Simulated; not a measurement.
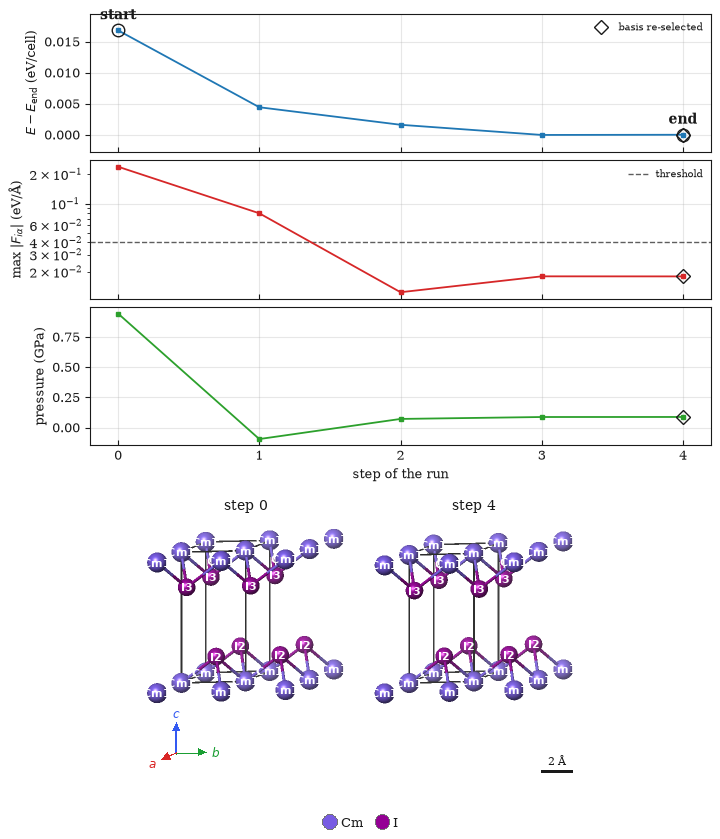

First and last geometry of a relaxation of crystalline CmI₂ (built on the CdI2 type), with the history of the run. A ball-and-stick model of the cell of the calculation, repeated 2 × 2 × 1 with one cell outlined, seen slightly off an axis.

Case: volume 45.868 Å^3/atom.

The calculation used DFT PBE, scalar-relativistic, plane waves, PAW. (plane-wave cutoff 420 eV; k-point mesh 10 × 10 × 4; occupations gaussian; smearing width 0.05 eV; collinear spin; cell relaxed at fixed volume; force threshold 0.04 eV/Å; at most 40 steps)

> What do the curves and the structures tell?

It converged. After 3 accepted moves (4 points after the start) the energy has fallen by 16.8 meV per cell of the calculation. The largest force component goes from 0.24 to 0.018 eV/Å. The pressure goes from 0.94 to 0.09 GPa. At 1 point the geometry stayed and the basis and grid were re-selected for the new cell (energy shift of less than 0.05 meV per cell of the calculation at most each time). The largest moves relative to the cell, 0.066 Å, are those of I2 and I3. I3 goes along −c. Cm stays in place. The drawn cell changes at constant volume: a = b 4.265 → 4.309 Å (+1.0 %), c 8.737 → 8.557 Å (−2.1 %). Among the contacts that change: Cm1–I2 3.123 → 3.160 Å. The space group stays P-3m1 (No. 164). The run may lie on a higher electronic state than the lowest, so the end point isn't shown to be the ground-state structure.

Timing: the PBE fixed-volume relaxation behind this (3 atoms in its input) took 2.7 min (wall time) on 2 threads (processor not recorded). The program was a development build.
